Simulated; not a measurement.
## MoHCl3F3: geometry relaxation

- system: MoHCl3F3, multiplicity 2
- method: UKS PBE/def2-SVP

The input holds or restrains some coordinates. It belongs to a series of runs on one base structure; here: pulled along the bonds that form and break, towards end A.

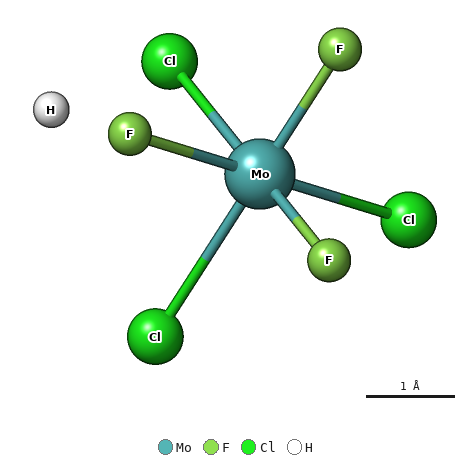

**Figure 1.** The starting structure (ball-and-stick view, seen at a tilt). Sticks mark near contacts. Bond lengths as drawn: Cl–Mo 2.31 Å and F–Mo 1.77 to 2.02 Å.

### Input
```yaml
crystal:
  periodic: [false, false, false]
  atoms:
    - { symbol: Mo, position_ang: [0.0, 0.0, 0.0] }
    - { symbol: F, position_ang: [0.0, 0.0, 2.02] }
    - { symbol: F, position_ang: [1.77, 0.0, 0.0] }
    - { symbol: F, position_ang: [0.0, 1.77, 0.0] }
    - { symbol: Cl, position_ang: [-2.31, 0.0, 0.0] }
    - { symbol: Cl, position_ang: [0.0, -2.31, 0.0] }
    - { symbol: Cl, position_ang: [0.0, 0.0, -2.31] }
    - { symbol: H, position_ang: [0.0, 0.0, 3.24] }
magnetization:
  spin_polarized: true
  initial_magnetization: 1
basis:
  gaussian: { orbitals: def2-SVP }
hamiltonian:
  xc: pbe
relax:
  f_tol: 0.15
  max_steps: 25
  restrain:
    - { distance: [1, 7], at: 2.12, k: 30.0 }
    - { distance: [0, 1], at: 1.77, k: 30.0 }
```

Launched with:
```bash
dft run input.yaml --threads 4 --pin off --max-ram 5120MiB --backend cpu --events-out ev --progress --plain --runs-dir out
```

### Log
```
The last accepted step is kept in [file] (removed where the run ends without a failure and the disk answers)
Engine: dft, x86_64-unknown-linux-gnu
Functional definition: PBE
  parameter kappa = 0.804
  parameter beta = 0.06672455060314922
  exchange = pbe_x(kappa = kappa, mu = beta*pi^2/3)
  correlation = pbe_c(beta = beta)
1390 factors; their error is unknown
mean field evaluation 1: about -47549.2702 eV, gradient 3.7e1 eV
mean field evaluation 2: about -47409.1250 eV, gradient 2.0e2 eV
mean field evaluation 4: about -47543.8267 eV, gradient 4.0e1 eV
mean field evaluation 8: about -47554.0718 eV, gradient 1.6e-1 eV
mean field evaluation 16: about -47553.9962 eV, gradient 2.7e-4 eV
mean field evaluation 32: about -47553.9783 eV, gradient 7.6e-2 eV
mean field evaluation 64: about -47553.9788 eV, gradient 1.3e-2 eV
mean field evaluation 96: about -47551.4619 eV, gradient 7.7e-1 eV
mean field evaluation 128: about -47551.0663 eV, gradient 5.6e0 eV
mean field evaluation 160: about -47551.3885 eV, gradient 2.1e0 eV
mean field -47553.99624261 eV, -1747.5771286596 hartree, gradient 2.9e-6 eV, S^2 0.755053; 6 other end points of the search recorded, 0 dependent functions left out
the calculation of the forces begins
reference -47553.99631462 eV, -1747.5771313058 hartree; 47, 46 occupied and 85, 86 virtual orbitals, 1390 factors
relax step   1: F+E_penalty+E_count = -47553.99624261 eV  Δ(F+E_penalty+E_count) = +0.000e0 eV  max|allowed force component| = 6.448e0 eV/Å  E_restraint = 13.08750000 eV  max|allowed force component, restraints' pulls added| = 2.805e1 eV/Å  Δτ_max = 0.0000 Å  (742 SCF iters, accepted)
  distance F 1 - H 7 = 1.2200 Å
  distance Mo 0 - F 1 = 2.0200 Å
these checks for a lower state are left out or cut short: starts, cluster_reference, orbital_swaps, neighbouring_geometries, increment
1390 factors; their error is unknown
mean field evaluation 192: about -47553.1773 eV, gradient 4.1e0 eV
mean field -47553.70251593 eV, -1747.5663344032 hartree, gradient 1.8e-6 eV, S^2 0.757475; 1 other end points of the search recorded, 0 dependent functions left out
the calculation of the forces begins
reference -47553.70259002 eV, -1747.5663371260 hartree; 47, 46 occupied and 85, 86 virtual orbitals, 1390 factors
relax step   2: F+E_penalty+E_count = -47553.70251593 eV  Δ(F+E_penalty+E_count) = +2.937e-1 eV  max|allowed force component| = 6.744e-1 eV/Å  E_restraint = 4.79876873 eV  max|allowed force component, restraints' pulls added| = 2.042e1 eV/Å  Δτ_max = 0.1901 Å  (175 SCF iters, accepted)
  distance F 1 - H 7 = 1.5723 Å
  distance Mo 0 - F 1 = 1.9112 Å
these checks for a lower state are left out or cut short: starts, cluster_reference, orbital_swaps, neighbouring_geometries, increment
1390 factors; their error is unknown
mean field -47553.65182213 eV, -1747.5644714404 hartree, gradient 1.4e-5 eV, S^2 0.750355; 0 other end points of the search recorded, 0 dependent functions left out
the calculation of the forces begins
reference -47553.65189737 eV, -1747.5644742056 hartree; 47, 46 occupied and 85, 86 virtual orbitals, 1390 factors
relax step   3: F+E_penalty+E_count = -47553.65182213 eV  Δ(F+E_penalty+E_count) = +5.069e-2 eV  max|allowed force component| = 3.650e0 eV/Å  E_restraint = 0.48711533 eV  max|allowed force component, restraints' pulls added| = 5.917e0 eV/Å  Δτ_max = 0.1949 Å  (57 SCF iters, accepted)
  distance F 1 - H 7 = 1.9408 Å
  distance Mo 0 - F 1 = 1.7507 Å
these checks for a lower state are left out or cut short: starts, cluster_reference, orbital_swaps, neighbouring_geometries, increment
1390 factors; their error is unknown
mean field evaluation 224: about -47553.9174 eV, gradient 7.5e-5 eV
mean field -47553.91742999 eV, -1747.5742323493 hartree, gradient 8.0e-5 eV, S^2 0.750167; 0 other end points of the search recorded, 0 dependent functions left out
the calculation of the forces begins
reference -47553.91750585 eV, -1747.5742351370 hartree; 47, 46 occupied and 85, 86 virtual orbitals, 1390 factors
relax step   4: F+E_penalty+E_count = -47553.91742999 eV  Δ(F+E_penalty+E_count) = -2.656e-1 eV  max|allowed force component| = 1.712e0 eV/Å  E_restraint = 0.01572804 eV  max|allowed force component, restraints' pulls added| = 6.837e-1 eV/Å  Δτ_max = 0.1959 Å  (42 SCF iters, accepted)
  distance F 1 - H 7 = 2.1079 Å
  distance Mo 0 - F 1 = 1.8000 Å
these checks for a lower state are left out or cut short: starts, cluster_reference, orbital_swaps, neighbouring_geometries, increment
1390 factors; their error is unknown
mean field -47553.97341456 eV, -1747.5762897441 hartree, gradient 1.5e-5 eV, S^2 0.750160; 0 other end points of the search recorded, 0 dependent functions left out
the calculation of the forces begins
reference -47553.97349048 eV, -1747.5762925343 hartree; 47, 46 occupied and 85, 86 virtual orbitals, 1390 factors
relax step   5: F+E_penalty+E_count = -47553.97341456 eV  Δ(F+E_penalty+E_count) = -5.598e-2 eV  max|allowed force component| = 1.523e0 eV/Å  E_restraint = 0.03004432 eV  max|allowed force component, restraints' pulls added| = 2.053e-1 eV/Å  Δτ_max = 0.0980 Å  (38 SCF iters, accepted)
  distance F 1 - H 7 = 2.1286 Å
  distance Mo 0 - F 1 = 1.8139 Å
these checks for a lower state are left out or cut short: starts, cluster_reference, orbital_swaps, neighbouring_geometries, increment
1390 factors; their error is unknown
mean field -47553.98024002 eV, -1747.5765405751 hartree, gradient 2.0e-5 eV, S^2 0.750185; 0 other end points of the search recorded, 0 dependent functions left out
the calculation of the forces begins
reference -47553.98031593 eV, -1747.5765433648 hartree; 47, 46 occupied and 85, 86 virtual orbitals, 1390 factors
relax step   6: F+E_penalty+E_count = -47553.98024002 eV  Δ(F+E_penalty+E_count) = -6.825e-3 eV  max|allowed force component| = 1.392e0 eV/Å  E_restraint = 0.03326552 eV  max|allowed force component, restraints' pulls added| = 1.799e-2 eV/Å  Δτ_max = 0.0590 Å  (36 SCF iters, accepted)
  distance F 1 - H 7 = 2.1296 Å
  distance Mo 0 - F 1 = 1.8161 Å
1390 factors; their error is unknown
mean field evaluation 256: about -47553.9802 eV, gradient 4.8e-2 eV
mean field evaluation 288: about -47546.0357 eV, gradient 2.1e1 eV
mean field evaluation 320: about -47553.5401 eV, gradient 2.9e0 eV
mean field evaluation 352: about -47546.8711 eV, gradient 1.2e1 eV
mean field evaluation 384: about -47551.8377 eV, gradient 1.1e-1 eV
```

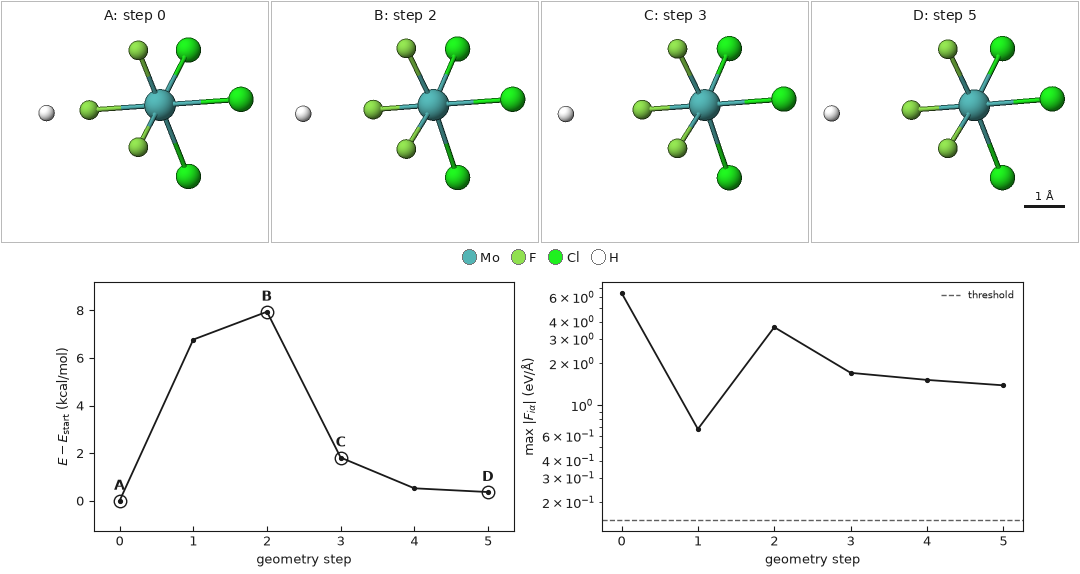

**Figure 2.** Frames of the restrained relaxation (ball-and-stick view, seen at an oblique angle) above the curves, on which the letters mark them (the first geometry is step 0 here and step 1 in the log).

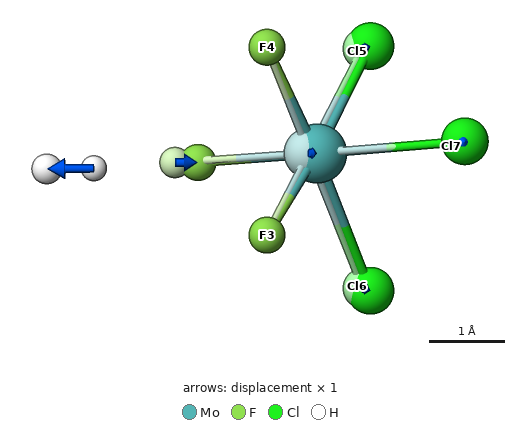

**Figure 3.** Start (faint) and end (solid) with the displacements as blue arrows, at true length (ball-and-stick view, seen at an oblique angle). The two geometries are laid on each other by the best rigid fit. The energy rises by 0.37 kcal/mol in 5 geometry steps. Largest force component: 6.4 eV/Å at the start, 1.4 eV/Å at the end. The largest move after the best rigid fit is that of H8, 0.64 Å. By element the largest moves are H 0.64 Å, F 0.31 Å, Mo 0.12 Å, Cl 0.11 Å. Distances before and after: Mo1–F2 2.020 → 1.816 Å, Mo1–F3 1.770 → 1.861 Å, Mo1–Cl5 2.310 → 2.298 Å. Among the angles that change: F3–Mo1–Cl5 180.0° → 176.3°, Cl5–Mo1–Cl6 90.0° → 93.1°, F3–Mo1–F4 90.0° → 87.0°. (Atoms are counted from 1 in the order of the input.)

```
mean field -47553.98024002 eV, -1747.5765405751 hartree, gradient 2.1e-5 eV, S^2 0.750185; 11 other end points of the search recorded, 0 dependent functions left out
the calculation of the forces begins
reference -47553.98031593 eV, -1747.5765433648 hartree; 47, 46 occupied and 85, 86 virtual orbitals, 1390 factors
Total energy: -47553.98031593 eV, -1747.5765433648 hartree
Atom 0 at    -0.062535    -0.062535    -0.077149 Å, force     0.014674     0.014674    -1.391898 eV/Å
Atom 1 at    -0.096605    -0.096605     1.738307 Å, force    -0.067913    -0.067913     1.079971 eV/Å
Atom 2 at     1.795510    -0.015384     0.014255 Å, force     0.011128    -0.007318     0.009119 eV/Å
Atom 3 at    -0.015384     1.795510     0.014255 Å, force    -0.007318     0.011128     0.009119 eV/Å
Atom 4 at    -2.359131    -0.001140    -0.102180 Å, force     0.005437    -0.003199    -0.004338 eV/Å
Atom 5 at    -0.001140    -2.359131    -0.102180 Å, force    -0.003199     0.005437    -0.004338 eV/Å
Atom 6 at     0.046044     0.046044    -2.373738 Å, force     0.001319     0.001319     0.017995 eV/Å
Atom 7 at     0.153240     0.153240     3.838431 Å, force     0.045872     0.045872     0.284370 eV/Å
Dipole moment:    -0.153305    -0.153305    -0.110633 e Å
```

### Trajectory as extended XYZ (Å, eV, eV/Å), 6 frames, from step=1 to step=6
```
8
Properties=species:S:1:pos:R:3:forces:R:3 step=1 energy=-47553.99624
Mo    0.0000    0.0000    0.0000   -2.8092  -2.8092  -3.7425
F     0.0000    0.0000    2.0200   -0.3171  -0.3171   6.4476
F     1.7700    0.0000    0.0000    3.4855  -0.1744   0.4885
F     0.0000    1.7700    0.0000   -0.1744   3.4855   0.4885
Cl   -2.3100    0.0000    0.0000   -0.4573   0.1549   0.3459
Cl    0.0000   -2.3100    0.0000    0.1549  -0.4573   0.3459
Cl    0.0000    0.0000   -2.3100   -0.0587  -0.0587   0.1272
H     0.0000    0.0000    3.2400    0.1761   0.1761  -4.5009
8
Properties=species:S:1:pos:R:3:forces:R:3 step=2 energy=-47553.70252
Mo   -0.0077   -0.0077   -0.0765   -0.6744  -0.6744  -0.1394
F    -0.0293   -0.0293    1.8345   -0.5112  -0.5112   0.2364
F     1.8245   -0.0140    0.0409    0.5950   0.1218  -0.0366
F    -0.0140    1.8245    0.0409    0.1218   0.5950  -0.0366
Cl   -2.3375    0.0163    0.0274    0.2958   0.0262  -0.0501
Cl    0.0163   -2.3375    0.0274    0.0262   0.2958  -0.0501
Cl   -0.0072   -0.0072   -2.3501   -0.0688  -0.0688  -0.1347
H     0.0149    0.0149    3.4055    0.2157   0.2157   0.2111
8
Properties=species:S:1:pos:R:3:forces:R:3 step=3 energy=-47553.65182
Mo   -0.0131   -0.0131   -0.0877   -0.7162  -0.7162  -2.9180
F    -0.0558   -0.0558    1.6620   -0.0449  -0.0449   3.6499
F     1.8292   -0.0103    0.0403    0.4055   0.1526  -0.1887
F    -0.0103    1.8292    0.0403    0.1526   0.4055  -0.1887
Cl   -2.3313    0.0170    0.0252    0.0637   0.0316  -0.2325
Cl    0.0170   -2.3313    0.0252    0.0316   0.0637  -0.2325
Cl   -0.0087   -0.0087   -2.3539    0.0587   0.0587  -0.4429
H     0.0330    0.0330    3.5987    0.0490   0.0490   0.5532
8
Properties=species:S:1:pos:R:3:forces:R:3 step=4 energy=-47553.91743
Mo   -0.0365   -0.0365   -0.1092   -0.1633  -0.1633  -1.2865
F    -0.0593   -0.0593    1.6906    0.0170   0.0170   1.7124
F     1.8224    0.0043    0.0046   -0.0503   0.0266  -0.1583
F     0.0043    1.8224    0.0046    0.0266  -0.0503  -0.1583
Cl   -2.3435    0.0173   -0.0200    0.0963   0.0147  -0.1677
Cl    0.0173   -2.3435   -0.0200    0.0147   0.0963  -0.1677
Cl    0.0010    0.0010   -2.3929    0.0331   0.0331  -0.0952
H     0.0544    0.0544    3.7923    0.0260   0.0260   0.3213
8
Properties=species:S:1:pos:R:3:forces:R:3 step=5 energy=-47553.97342
Mo   -0.0603   -0.0603   -0.0782    0.0908   0.0908  -1.5229
F    -0.0798   -0.0798    1.7356   -0.0149  -0.0149   1.1385
F     1.7986   -0.0055   -0.0094    0.0270  -0.0154   0.0318
F    -0.0055    1.7986   -0.0094   -0.0154   0.0270   0.0318
Cl   -2.3502    0.0115   -0.0765   -0.0795  -0.0178  -0.0327
Cl    0.0115   -2.3502   -0.0765   -0.0178  -0.0795  -0.0327
Cl    0.0338    0.0338   -2.3825   -0.0255  -0.0255   0.0907
H     0.1120    0.1120    3.8468    0.0353   0.0353   0.2955
8
Properties=species:S:1:pos:R:3:forces:R:3 step=6 energy=-47553.98024
Mo   -0.0625   -0.0625   -0.0771    0.0147   0.0147  -1.3919
F    -0.0966   -0.0966    1.7383   -0.0679  -0.0679   1.0800
F     1.7955   -0.0154    0.0143    0.0111  -0.0073   0.0091
F    -0.0154    1.7955    0.0143   -0.0073   0.0111   0.0091
Cl   -2.3591   -0.0011   -0.1022    0.0054  -0.0032  -0.0043
Cl   -0.0011   -2.3591   -0.1022   -0.0032   0.0054  -0.0043
Cl    0.0460    0.0460   -2.3737    0.0013   0.0013   0.0180
H     0.1532    0.1532    3.8384    0.0459   0.0459   0.2844
```

### Summary

```tsv
quantity	value
outcome	converged under the restraints of the input
total energy	−47553.9803 eV
mean-field energy	−47553.9803 eV
⟨S²⟩	0.750
largest force (length of the vector) at the end, held atoms and coordinates included	1.392 eV/Å
hardware	4 threads of Intel Xeon (Granite Rapids), 32 GiB of memory available, shared host
wall time	44 s (CPU time 2.8 min)
peak memory	0.45 GiB
```
